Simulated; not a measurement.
# Nb(100) / 1 layer NaF / Nb(100): current against voltage, part 2 of 2

Aim: the current through Nb(100) / 1 layer NaF / Nb(100) against voltage, with the density solved under bias.

unnamed code; plane-wave DFT, PBE+D3(BJ), PAW files; relaxation of a short slab with its lowest layers held; PAW set soft_1 (the session's first sound run).

So far. Step 2 (Relaxation of a short slab): One spacing between layers goes from 2.90 Å at the start to 2.34 Å. The largest force component on a free atom ends at 0.0020 eV/Å, under the tolerance of 0.03, after 17 steps.

### 3. Current against voltage

This step: plane-wave DFT, PBE, PAW files; density and current solved under bias between two reservoirs (Landauer), middle relaxed in a short slab, bulk layers laid on; PAW set soft_1.

System of this step: Nb(100) / 1 layer NaF / Nb(100). The cell holds 31 atoms: 29 Nb, 1 F and 1 Na. Its edges and angles: a = 3.306 Å, b = 3.306 Å, c = 62.946 Å, α = 90.0°, β = 90.0°, γ = 90.0°. It derives from NaF and Nb. Regions: left lead, 15 atoms (15 Nb); barrier, 2 atoms (1 F and 1 Na); right lead, 14 atoms (14 Nb). Vacuum lies along c.

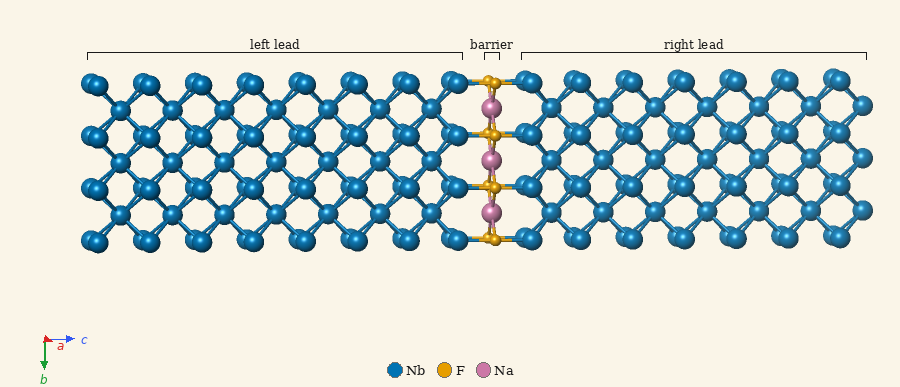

The cell of this step (niobium blue, fluorine orange, sodium pink). 1×3×1 cells are drawn. Some periodic images of atoms are drawn too.

Contents of input.yaml:

```yaml
crystal:
  lattice:
    - [3.3063, 0.0, 0.0]
    - [0.0, 3.3063, 0.0]
    - [0.0, 0.0, 62.9458647238]
  atoms:
    - { symbol: Nb, position: [0.0, 0.0, 0.1112066699] }
    - { symbol: Nb, position: [0.5, 0.5, 0.1374697137] }
    - { symbol: Nb, position: [0.0, 0.0, 0.1637327574] }
    - { symbol: Nb, position: [0.5, 0.5, 0.1899958012] }
    - { symbol: Nb, position: [0.0, 0.0, 0.216258845] }
    - { symbol: Nb, position: [0.5, 0.5, 0.2425218887] }
    - { symbol: Nb, position: [0.0, 0.0, 0.2687849325] }
    - { symbol: Nb, position: [0.5, 0.5, 0.2950479762] }
    - { symbol: Nb, position: [0.0, 0.0, 0.32131102] }
    - { symbol: Nb, position: [0.5, 0.5, 0.3475740638] }
    - { symbol: Nb, position: [0.0, 0.0, 0.3738371075] }
    - { symbol: Nb, position: [0.5, 0.5, 0.4001001513] }
    - { symbol: Nb, position: [0.0, 0.0, 0.4263631951] }
    - { symbol: Nb, position: [0.5, 0.5, 0.452183181] }
    - { symbol: Nb, position: [0.0, 0.0, 0.4755749573] }
    - { symbol: F, position: [0.0, 0.0, 0.5133733949] }
    - { symbol: Na, position: [0.5, 0.5, 0.5130971039] }
    - { symbol: Nb, position: [0.0, 0.0, 0.5505766488] }
    - { symbol: Nb, position: [0.5, 0.5, 0.5736368049] }
    - { symbol: Nb, position: [0.0, 0.0, 0.5998998487] }
    - { symbol: Nb, position: [0.5, 0.5, 0.6261628925] }
    - { symbol: Nb, position: [0.0, 0.0, 0.6524259362] }
    - { symbol: Nb, position: [0.5, 0.5, 0.67868898] }
    - { symbol: Nb, position: [0.0, 0.0, 0.7049520238] }
    - { symbol: Nb, position: [0.5, 0.5, 0.7312150675] }
    - { symbol: Nb, position: [0.0, 0.0, 0.7574781113] }
    - { symbol: Nb, position: [0.5, 0.5, 0.783741155] }
    - { symbol: Nb, position: [0.0, 0.0, 0.8100041988] }
    - { symbol: Nb, position: [0.5, 0.5, 0.8362672426] }
    - { symbol: Nb, position: [0.0, 0.0, 0.8625302863] }
    - { symbol: Nb, position: [0.5, 0.5, 0.8887933301] }
kpoints:
  mp_grid: { grid: [6, 6, 1] }
hamiltonian:
  xc: pbe
  pseudopotentials: { kind: paw, paw: { folder: soft_1 } }
scf:
  occupations: { method: fermi_dirac, width: 0.1 }
  max_iter: 80
output:
  current_voltage:
    leads: [[5, 7], [24, 26]]
    bias: [0.25, 0.5, 1.0]
    kmesh: [16, 16]
    de: 0.036
    electrode_ends: [14, 17]
  write_potential: true
  write_density: true
  volumetric_format: npy
  elf: true
```

Command:

```bash
$ dft run input.yaml --threads 4 --pin off --max-ram 15360MiB --backend cpu --events-out ev --progress --plain --runs-dir out
```

Numbers of over 12 decimals in the logs are rounded to 6 here.

Output:

```text
[...]
Crystal: 31 atoms, lattice volume = 688.100 Å³
Basis set: ecut = 420 eV, 13595 PW (Γ)
Bands: 236, of which v1, the nominal top of the filled ones, is band 197 counted from 1 (196 counted from 0)
Symmetry: 8 space group operations
[...]
k-points: 10 of 36
[...]
SCF iter   1: F=—  HF=-134331.326016 eV  |F-HF|=—  |Δ(HF+E_count)|=         —  Δρ=7.84e-2  dr2=6.68e2  ethr=3.10e-3  ⟨swp⟩=8.1  Hψ=10081  notcnv=0  defer=2
[...]
SCF iter  12: F=-134308.980718 eV  HF=-134308.980718 eV  |F-HF|=6.20e-9  |Δ(HF+E_count)|=   4.51e-8  Δρ=1.02e-6  dr2=2.68e-8  ethr=2.54e-11  ⟨swp⟩=17.5  Hψ=8419  notcnv=0
SCF 1 converged in 12 iterations: F = -134308.980718 eV  dr2 = 2.68e-8
[...]
bias +0 V, iteration  1: dr2 3.02e-1 eV, mean Fermi level 13.1563 eV
bias +0 V, iteration  2: dr2 1.56e-3 eV, mean Fermi level 13.1555 eV
bias +0 V, iteration  3: dr2 4.69e-4 eV, mean Fermi level 13.1564 eV
bias +0 V, iteration  4: dr2 2.23e-5 eV, mean Fermi level 13.1564 eV
bias +0 V, iteration  5: dr2 6.96e-7 eV, mean Fermi level 13.1565 eV
bias +0 V, iteration  6: dr2 6.71e-8 eV, mean Fermi level 13.1565 eV
bias +0.25 V, iteration  1: dr2 2.99e2 eV, mean Fermi level 13.1547 eV
bias +0.25 V, iteration  2: dr2 1.83e1 eV, mean Fermi level 13.1511 eV
bias +0.25 V, iteration  3: dr2 8.03e-2 eV, mean Fermi level 13.1533 eV
bias +0.25 V, iteration  4: dr2 1.84e-3 eV, mean Fermi level 13.1531 eV
bias +0.25 V, iteration  5: dr2 1.56e-4 eV, mean Fermi level 13.1531 eV
bias +0.25 V, iteration  6: dr2 1.70e-5 eV, mean Fermi level 13.1531 eV
bias +0.25 V, iteration  7: dr2 2.03e-6 eV, mean Fermi level 13.1531 eV
bias +0.25 V, iteration  8: dr2 7.46e-8 eV, mean Fermi level 13.1530 eV
bias +0.5 V, iteration  1: dr2 2.05e-2 eV, mean Fermi level 13.1491 eV
bias +0.5 V, iteration  2: dr2 1.91e-3 eV, mean Fermi level 13.1488 eV
bias +0.5 V, iteration  3: dr2 7.25e-4 eV, mean Fermi level 13.1486 eV
bias +0.5 V, iteration  4: dr2 3.86e-5 eV, mean Fermi level 13.1485 eV
bias +0.5 V, iteration  5: dr2 1.88e-6 eV, mean Fermi level 13.1485 eV
bias +0.5 V, iteration  6: dr2 3.06e-7 eV, mean Fermi level 13.1485 eV
bias +0.5 V, iteration  7: dr2 2.94e-8 eV, mean Fermi level 13.1485 eV
bias +1 V, iteration  1: dr2 4.82e-1 eV, mean Fermi level 13.1423 eV
bias +1 V, iteration  2: dr2 4.02e-2 eV, mean Fermi level 13.1414 eV
bias +1 V, iteration  3: dr2 2.55e-2 eV, mean Fermi level 13.1415 eV
bias +1 V, iteration  4: dr2 1.86e-3 eV, mean Fermi level 13.1413 eV
bias +1 V, iteration  5: dr2 1.24e-4 eV, mean Fermi level 13.1413 eV
bias +1 V, iteration  6: dr2 6.78e-6 eV, mean Fermi level 13.1414 eV
bias +1 V, iteration  7: dr2 2.42e-6 eV, mean Fermi level 13.1414 eV
bias +1 V, iteration  8: dr2 1.38e-7 eV, mean Fermi level 13.1414 eV
bias +1 V, iteration  9: dr2 1.47e-8 eV, mean Fermi level 13.1414 eV
transmission: 206 of 2025 steps passed
transmission: 405 of 2025 steps passed
[...]
transmission: 2070 of 2070 steps passed
[...]
SCF converged after 12 iterations
Free energy (F): -134308.980718 eV
[...]
Internal energy: -134307.736120 eV  (E = F + TS)
E sigma→0 (E₀):  -134308.358419 eV
Entropy (-TS):   -1.244597 eV (-40.148 meV/atom)
Fermi energy:    13.150614 eV
[...]
--- Band table (eV; the first three rows and the last of 10) ---
  k-point 0: bands = [... 193 lower, 13.4796, 13.5111, 13.5111, 13.5314, 13.5370, 13.5654, 13.5654, 13.6349, ... 35 higher]
  k-point 1: bands = [... 193 lower, 13.2366, 13.2570, 13.2611, 13.3716, 13.3800, 13.4409, 13.5293, 13.5591, ... 35 higher]
  k-point 2: bands = [... 193 lower, 13.3211, 13.3262, 13.3599, 13.3727, 13.3974, 13.4608, 13.4649, 13.4808, ... 35 higher]
  k-point 9: bands = [... 193 lower, 13.3033, 13.3033, 13.7190, 13.7190, 13.8695, 13.8695, 14.3562, 14.3562, ... 35 higher]
--- Current–voltage curve ---
  leads      : [5, 7] from 7.00 to 26.84 and [24, 26] from 36.11 to 55.95 Å, reservoirs outside 19.62 and 43.32
  electrodes : end at 29.94 and 34.66 Å
  density    : 410 bands, filled at a thermal energy of 1.000e-1 eV; current at 300 K
  bias (V)   current (A)   every other point   every other energy   edges, levels   drop (V)   electrons moved   misfit (meV)   iterations
        +0      0.0000e0            0.0000e0             0.0000e0        0.0000e0     +0.000            0.00e0           38.8   6
     +0.25     1.6351e-6           1.6401e-6            1.6336e-6       5.3688e-9     +0.238           4.58e-3           40.6   8
      +0.5     3.4499e-6           3.1192e-6            3.4684e-6       3.1916e-8     +0.480           8.84e-3           42.2   7
        +1     3.8392e-6           3.5220e-6            3.8141e-6       7.4817e-8     +0.970           1.81e-2           44.6   9
  At 0 V the conductance is 6.1110e-6 S, 5.5902e13 S/m².
```

The job ended after 31 min (4 threads of Arm Neoverse V1, shared host; peak memory 6.7 GiB; 1.9 h of CPU time).

In the SCF lines HF is the Harris–Foulkes energy and dr2 the Hartree energy of the density residual, in eV; the loop may stop once dr2 is under the threshold and the program's other checks hold. Hψ counts applications of the Hamiltonian.

This run has no spin polarisation although its electron count is odd.

This step gave:

```yaml
free_energy: -134308.9807 eV
energy_at_zero_smearing: -134308.3584 eV
fermi_energy: 13.15 eV
conductance_at_0_v: 5.59e13 S/m²
conductance_at_0_v_per_cell: 0.07887 G₀
current_at_0p25_v: 1.64e-6 A
voltage_drop_at_0p25_v: 0.2384 V
current_at_0p5_v: 3.45e-6 A
voltage_drop_at_0p5_v: 0.4804 V
current_at_1_v: 3.84e-6 A
voltage_drop_at_1_v: 0.9703 V
cell_area: 10.93 Å²
i_v_at_the_lowest_positive_bias_per_cell: 0.08441 G₀
```

Cell area 10.932 Å². Table of current through one cell, I by bias:

```csv
bias (V),"current through one cell, I (μA)"
0.000,0
0.250,1.64
0.500,3.45
1.000,3.84
```

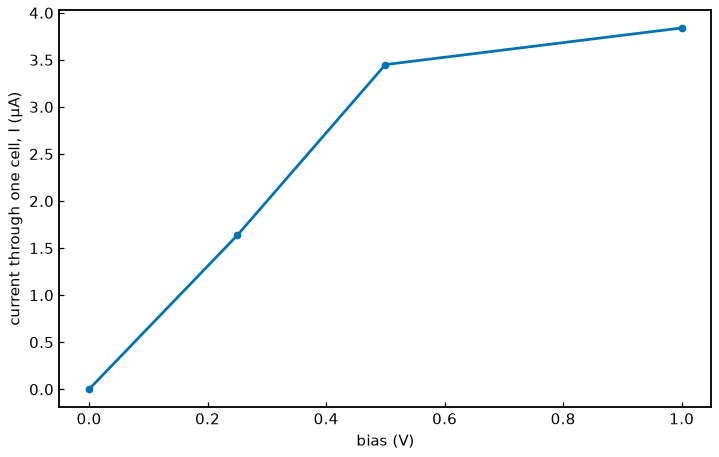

Current through one cell, I, plotted against bias.

Curves for up to five of the biases; the window between the two Fermi levels is ±V/2. Transmission per spin, zone mean against energy, zero at the mean Fermi level; read off at these points:

```csv
energy (eV),0 V,0.25 V,0.5 V,1 V
-0.750,-,-,-,0.0442
-0.500,-,-,0.0688,0.0348
-0.468,-,-,0.0837,0.0325
-0.250,0.142,0.0768,0.0656,0.0405
-0.036,0.0776,0.0736,0.0739,0.0856
0.000,0.0767,0.0736,0.0956,0.0473
0.108,0.110,0.0955,0.141,0.0331
0.250,0.200,0.158,0.0832,0.0566
0.500,-,-,0.0861,0.0519
0.720,-,-,-,0.0981
0.750,-,-,-,0.0829
```

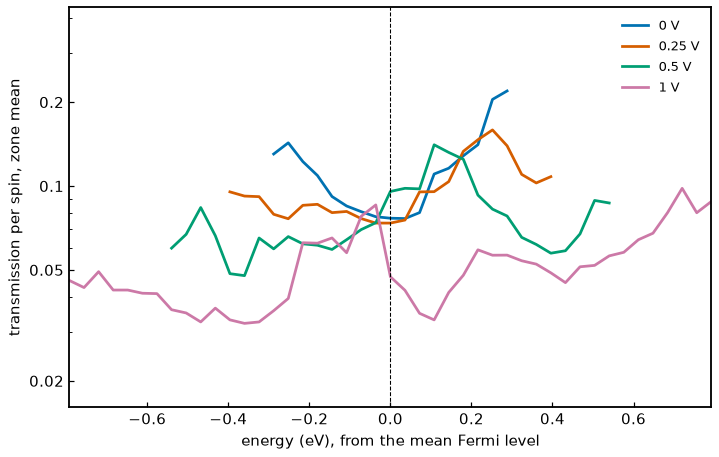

Transmission per spin, zone mean, plotted against energy.

Table of open channels of the leads at 0 V, zone mean by energy, zero at the Fermi level:

```csv
energy (eV),channels left,channels right
-0.288,3.29,3.29
-0.252,3.21,3.21
-0.216,3.25,3.25
-0.180,3.00,3.00
-0.144,3.06,2.98
-0.108,2.98,2.92
-0.072,2.82,2.79
-0.036,2.65,2.65
0.000,2.57,2.57
0.036,2.51,2.51
0.072,2.48,2.48
0.108,2.36,2.32
0.144,2.18,2.18
0.180,2.18,2.18
0.216,2.09,2.09
0.252,2.01,2.01
0.288,1.87,1.87
```

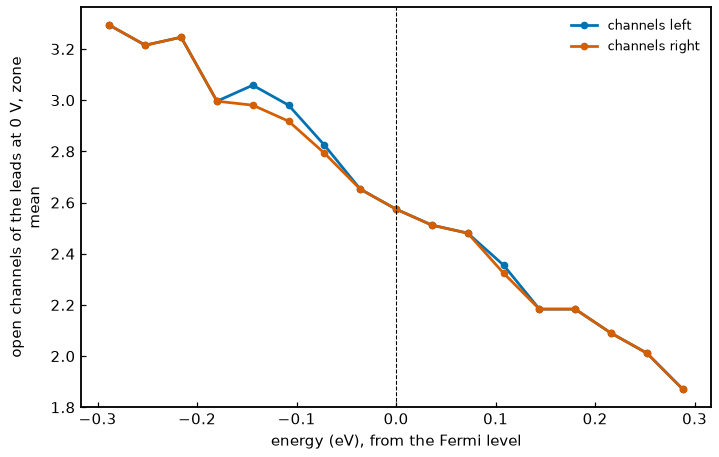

Open channels of the leads at 0 V, zone mean against energy.

Hartree potential energy less that at 0 V, planar mean against z:

```csv
z (Å),0.25 V (eV),0.5 V (eV),1 V (eV)
0,-0.00464,-0.00842,-0.0112
5,0.120,0.239,0.480
10,0.121,0.242,0.484
15,0.119,0.236,0.477
20,0.117,0.235,0.473
25,0.113,0.228,0.462
30,0.111,0.225,0.462
35,-0.110,-0.216,-0.459
40,-0.121,-0.246,-0.503
45,-0.124,-0.252,-0.507
50,-0.128,-0.257,-0.514
55,-0.128,-0.257,-0.514
60,-0.0837,-0.166,-0.326
```

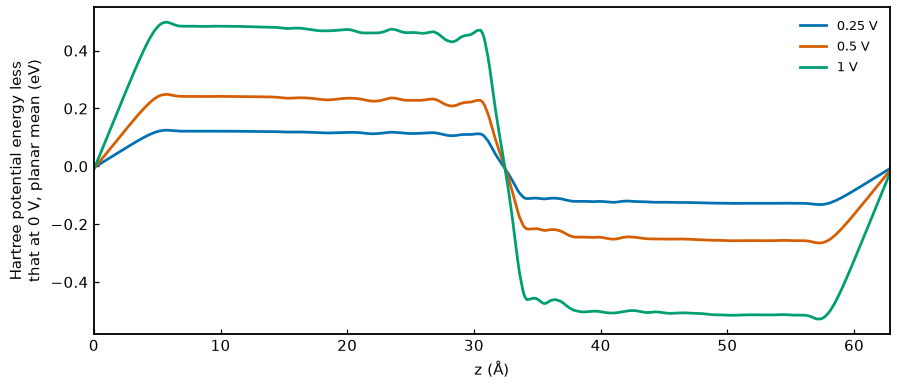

Hartree potential energy less that at 0 V, planar mean against z.

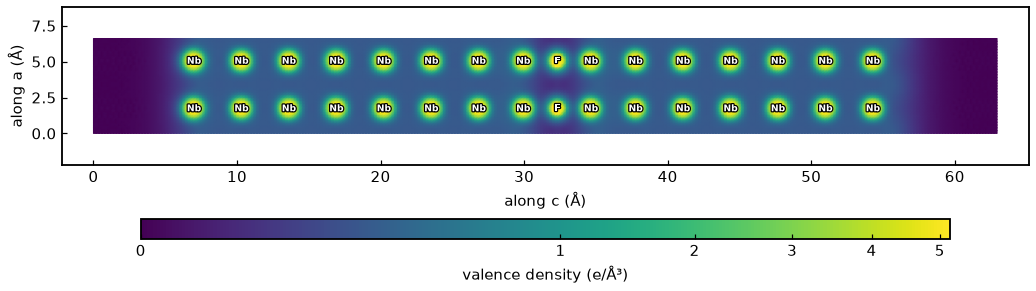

Valence density in the ca plane at fractional y = 0.000, with atoms of Nb and F within 0.2 Å of it. It is the smooth field of the valence electrons, not physical close to the nuclei. The map starts off the cell's origin, so that atoms lie inside it. The colour scale is stretched toward low values.

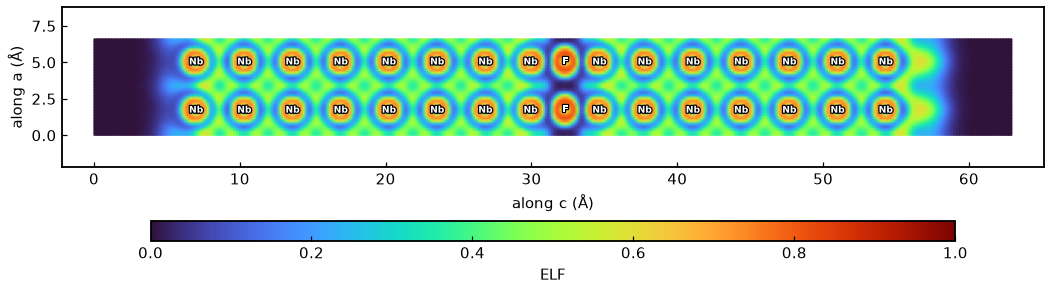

ELF in the ca plane at fractional y = 0.000, with atoms of Nb and F within 0.2 Å of it. It is the smooth field of the valence electrons, not physical close to the nuclei. The map starts off the cell's origin, so that atoms lie inside it.

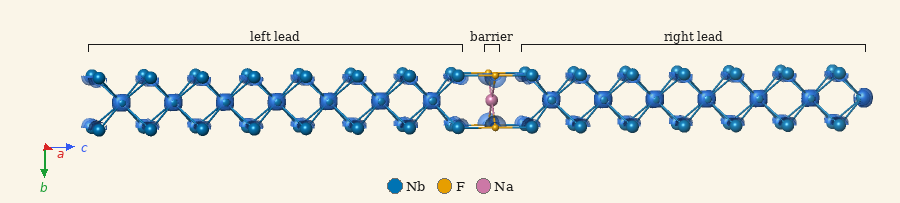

Surface of ELF = 0.74.

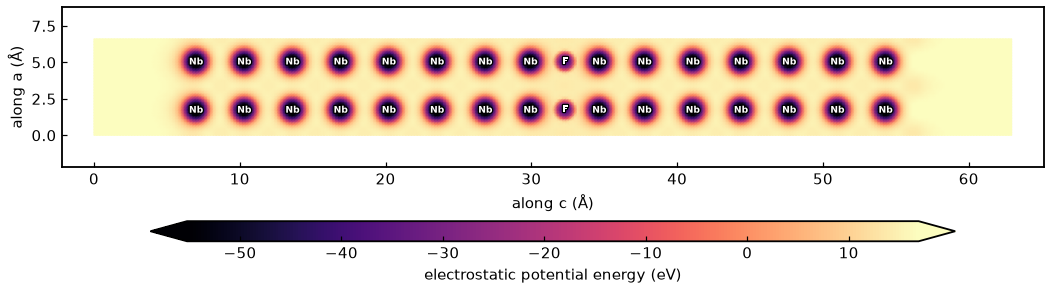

Electrostatic potential energy in the ca plane at fractional y = 0.000, with atoms of Nb and F within 0.2 Å of it. With pseudopotentials it is smooth inside the atoms' cores, unlike the true potential. The map starts off the cell's origin, so that atoms lie inside it.

The biased cycles converged, and the potential of a lead differs from one period to the next by at most 45 meV, within some hundredths of an eV as wanted.

By hand: at 1 V the transmission averages 0.0490 per spin between −V/2 and V/2, so I ≈ G0 T V = 7.748×10⁻⁵ S × 0.0490 × 1 V = 3.8e-6 A, against 3.8e-6 A from the program's sum.

### 4. Slope of the curve

This step: plane-wave DFT, PBE, PAW files; density and current solved under bias between two reservoirs (Landauer), differences of the sweep; PAW set soft_1.

dI/dV by differences against bias:

```csv
bias (V),dI/dV by differences (G0 a cell)
0.125,0.0844
0.375,0.0937
0.750,0.0100
```

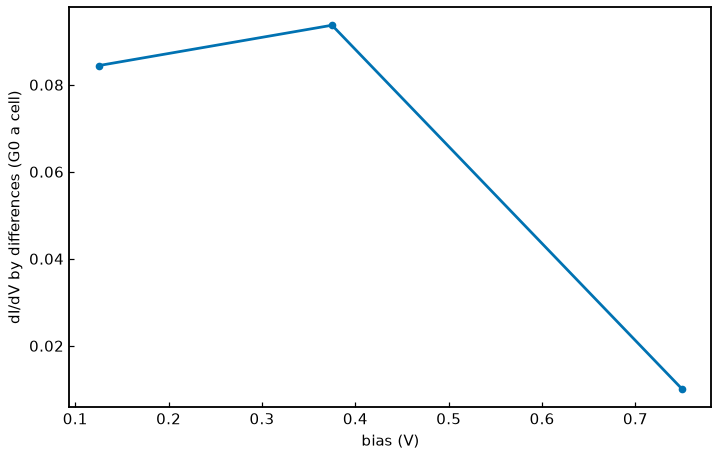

dI/dV by differences against bias.

### 5. Outcome

```yaml
conductance_at_0_v: 5.6e13 S/m²
current_density_at_0p25_v: 1.50e13 A/m²
current_density_at_0p5_v: 3.16e13 A/m²
current_density_at_1_v: 3.51e13 A/m²
voltage_drop_at_1_v: 0.970 V
```

In words: The junction passes 3.5e13 A/m² at 1 V and has a conductance of 5.6e13 S/m² at 0 V. With 0.079 G0 per surface cell the junction lies between tunnelling and contact. 97.0 % of the bias falls between the cuts in the two leads at 1 V, the rest at the reservoirs. I/V changes by a factor of 0.59 from 0.25 to 1 V: the curve is sublinear. On every other k-point the current differs by up to 9.6 % (at 0.5 V), a sign, though no proof, that the mesh serves. A semilocal functional makes the barrier's gap too small, which is expected to leave the current too high. The NaF is strained by 0.90 % in plane.

[Logs are printed without paths, hosts, clocks, repeated set-up lines and the standing remarks that a program may print on its own settings, such as how far it seeks lower states.]

[Hosts, paths, dates, database ids (printed as entryN), source tags and the programs' standing remarks are cut or masked in the printed files.]
